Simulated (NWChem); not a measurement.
## SnO: single-point calculation (part 1 of 2)

SnO (tin(ii) oxide), computed with M06-SX/6-31G*/LANL2DZ, RKS, core potentials LANL2DZ (NWChem 7.3.0).

The geometry comes from this level: GFN2-xTB.

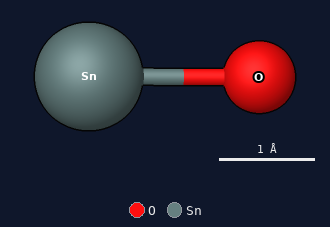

**Figure 1.** The structure as given in the input (ball-and-stick view, seen on its broad side). Sticks mark near contacts. Bond lengths as drawn: O–Sn 1.80 Å.

Input file:
```
start nw
title "OSn"
memory 2200 mb
geometry noautosym nocenter noautoz
  O     0.000000    0.000000    0.000000
  Sn    0.000000    0.000000    1.803580
end
basis spherical bse
  * library 6-31G* except Sn
  Sn library LANL2DZ
end
ecp bse
  Sn library LANL2DZ
end
dft
  xc m06-sx
  grid fine
  iterations 150
end
task dft energy
```

Run on 1 thread of Intel Xeon @ 2.50GHz (Skylake/Cascade Lake), 64 GiB of memory available, shared host.

Command:
```bash
nwchem nw.nw > nw.out
```

The program's output:
```
Northwest Computational Chemistry Package (NWChem) 7.3.0
             --------------------------------------------------------

           Job information
           ---------------

    nwchem branch   = 7.3.0
    use scalapack   = T
    input           = nw.nw
    prefix          = nw.
    data base       = ./nw.db
    status          = startup
    nproc           =        1

           Memory information
           ------------------

    heap     =     72089598 doubles =      550.0 Mbytes
    stack    =     72089595 doubles =      550.0 Mbytes
    global   =    144179200 doubles =     1100.0 Mbytes (distinct from heap & stack)
    total    =    288358393 doubles =     2200.0 Mbytes
    verify   = yes
    hardfail = no

           Directory information
           ---------------------

  0 permanent = .
  0 scratch   = .

                                NWChem Input Module
                                -------------------

                                        OSn
                                        ---

 Scaling coordinates for geometry "geometry" by  1.889725989
 (inverse scale =  0.529177249)

                             Geometry "geometry" -> ""
                             -------------------------

 Output coordinates in angstroms (scale by  1.889725989 to convert to a.u.)

  No.       Tag          Charge          X              Y              Z
 ---- ---------------- ---------- -------------- -------------- --------------
    1 O                    8.0000     0.00000000     0.00000000     0.00000000
    2 Sn                  50.0000     0.00000000     0.00000000     1.80358000

      Atomic Mass
      -----------

      O                 15.994910
      Sn               117.901800

 Effective nuclear repulsion energy (a.u.)     117.3615251887

            Nuclear Dipole moment (a.u.)
            ----------------------------
        X                 Y               Z
 ---------------- ---------------- ----------------
     0.0000000000     0.0000000000   170.4135999242

            XYZ format geometry
            -------------------
     2
 geometry
 O                     0.00000000     0.00000000     0.00000000
 Sn                    0.00000000     0.00000000     1.80358000

 ==============================================================================
                                internuclear distances
 ------------------------------------------------------------------------------
       center one      |      center two      | atomic units |  angstroms
 ------------------------------------------------------------------------------
    2 Sn               |   1 O                |     3.40827  |     1.80358
 ------------------------------------------------------------------------------
                         number of included internuclear distances:          1
 ==============================================================================

 Summary of "ao basis" -> "" (spherical)
 ------------------------------------------------------------------------------
       Tag                 Description            Shells   Functions and Types
 ---------------- ------------------------------  ------  ---------------------
 Sn                         LANL2DZ                  4        8   2s2p
 *                           6-31G*                all atoms except Sn

                 ECP       "ecp basis" -> "" (cartesian)
                -----
  [basis functions not shown]

                                 NWChem DFT Module
                                 -----------------

                                        OSn

                      Basis "ao basis" -> "ao basis" (spherical)
                      -----
  [basis functions not shown]

 Summary of "ao basis" -> "ao basis" (spherical)
 ------------------------------------------------------------------------------
       Tag                 Description            Shells   Functions and Types
 ---------------- ------------------------------  ------  ---------------------
 Sn                         LANL2DZ                  4        8   2s2p
 O                           6-31G*                  6       14   3s2p1d

 Summary of "ao basis" -> "ao basis" (spherical)
 ------------------------------------------------------------------------------
       Tag                 Description            Shells   Functions and Types
 ---------------- ------------------------------  ------  ---------------------
 Sn                         LANL2DZ                  4        8   2s2p
 O                           6-31G*                  6       14   3s2p1d

  int_init: cando_txs set to always be  F
  Caching 1-el integrals

            General Information
            -------------------
          SCF calculation type: DFT
          Wavefunction type:  closed shell.
          No. of atoms     :     2
          No. of electrons :    12
           Alpha electrons :     6
            Beta electrons :     6
          Charge           :     0
          Spin multiplicity:     1
          Use of symmetry is: off; symmetry adaption is: off
          Maximum number of iterations: 150
          This is a Direct SCF calculation.
          AO basis - number of functions:    22
                     number of shells:    10
          Convergence on energy requested:  1.00D-06
          Convergence on density requested:  1.00D-05
          Convergence on gradient requested:  5.00D-04

              XC Information
              --------------
                      MN12-SX Method XC Functional
                     Hartree-Fock (Exact) Exchange  0.335
                        M06-SX Exchange Functional  1.000
                      M06-SX Correlation Potential  1.000

           Range-Separation Parameters
           ---------------------------
           Alpha           :  0.00
           Beta            :  1.00
           Gamma           :  0.10
           Short-Range HF  :     T

             Grid Information
             ----------------
          Grid used for XC integration:  fine
          Radial quadrature: Mura-Knowles
          Angular quadrature: Lebedev.
          Tag              B.-S. Rad. Rad. Pts. Rad. Cut. Ang. Pts.
          ---              ---------- --------- --------- ---------
          O                   0.60       70           7.0       590
          Sn                  1.45      141           7.0       974
          Grid pruning is: on
          Number of quadrature shells:   211
          Spatial weights used:  Erf1

          Convergence Information
          -----------------------
          Convergence aids based upon iterative change in
          total energy or number of iterations.
          Levelshifting, if invoked, occurs when the
          HOMO/LUMO gap drops below (HL_TOL):  1.00D-02
          DIIS, if invoked, will attempt to extrapolate
          using up to (NFOCK): 10 stored Fock matrices.

                    Damping( 0%)  Levelshifting(0.5)       DIIS
                  --------------- ------------------- ---------------
          dE  on:    start            ASAP                start
          dE off:    2 iters        150 iters           150 iters

      Screening Tolerance Information
      -------------------------------
          Density screening/tol_rho:  1.00D-10
          AO Gaussian exp screening on grid/accAOfunc:  14
          CD Gaussian exp screening on grid/accCDfunc:  20
          XC Gaussian exp screening on grid/accXCfunc:  20
          Schwarz screening/accCoul:  1.00D-08

      Superposition of Atomic Density Guess
      -------------------------------------

 Sum of atomic energies:         -78.45131984

      Non-variational initial energy
      ------------------------------

 Total energy =     -77.670231
 1-e energy   =    -126.334246
 2-e energy   =      39.275093
 HOMO         =      -0.337738
 LUMO         =      -0.041833

   Time after variat. SCF:      0.1
   Time prior to 1st pass:      0.1

 Grid_pts file          = ./nw.gridpts.0
 Record size in doubles =  12289        No. of grid_pts per rec  =   3070
 Max. records in memory =     75        Max. recs in file   = *********

           Memory utilization after 1st SCF pass:
           Heap Space remaining (MW):       37.61            37608502
          Stack Space remaining (MW):       72.09            72089348

   convergence    iter        energy       DeltaE   RMS-Dens  Diis-err    time
 ---------------- ----- ----------------- --------- --------- ---------  ------
 d= 0,ls=0.0,diis     1    -78.2240773776 -8.76D+01  1.43D-01  1.41D+00     0.4
 d= 0,ls=0.0,diis     2    -74.4884384431  3.74D+00  1.28D-01  1.71D+01     0.6
 d= 0,ls=0.0,diis     3    -78.4254251493 -3.94D+00  8.88D-03  1.26D-01     0.8
 d= 0,ls=0.0,diis     4    -78.4446993772 -1.93D-02  1.58D-03  1.55D-02     1.0
 d= 0,ls=0.0,diis     5    -78.4460346554 -1.34D-03  1.38D-03  5.22D-03     1.3
  Resetting Diis
 d= 0,ls=0.0,diis     6    -78.4467059000 -6.71D-04  3.33D-04  3.58D-04     1.5
 d= 0,ls=0.0,diis     7    -78.4467484913 -4.26D-05  5.46D-04  3.18D-05     1.8
 d= 0,ls=0.0,diis     8    -78.4466983242  5.02D-05  4.43D-04  4.51D-04     2.0
 d= 0,ls=0.0,diis     9    -78.4467521070 -5.38D-05  1.16D-05  1.95D-07     2.3
 d= 0,ls=0.0,diis    10    -78.4467521310 -2.40D-08  1.27D-06  1.33D-09     2.5

         Total DFT energy =      -78.446752130969
      One electron energy =     -128.108160080457
           Coulomb energy =       49.662592298881
    Exchange-Corr. energy =       -9.390106364490
 Nuclear repulsion energy =        9.388922015098

 Numeric. integr. density =       11.999999851163

     Total iterative time =      2.4s

                       DFT Final Molecular Orbital Analysis
                       ------------------------------------

 Vector    1  Occ=2.000000D+00  E=-1.935078D+01
              MO Center= -2.4D-14, -1.7D-13,  8.6D-05, r^2= 1.5D-02
   Bfn.  Coefficient  Atom+Function         Bfn.  Coefficient  Atom+Function
  ----- ------------  ---------------      ----- ------------  ---------------
     1      0.995054  1 O  s                  2      0.027054  1 O  s
```

Cost: the NWChem run behind this (2 atoms in its input) needed 3.3 s (wall time) on one thread of Intel Xeon Platinum 8259CL (Skylake/Cascade Lake). The machine was shared with other jobs, which can slow a run.
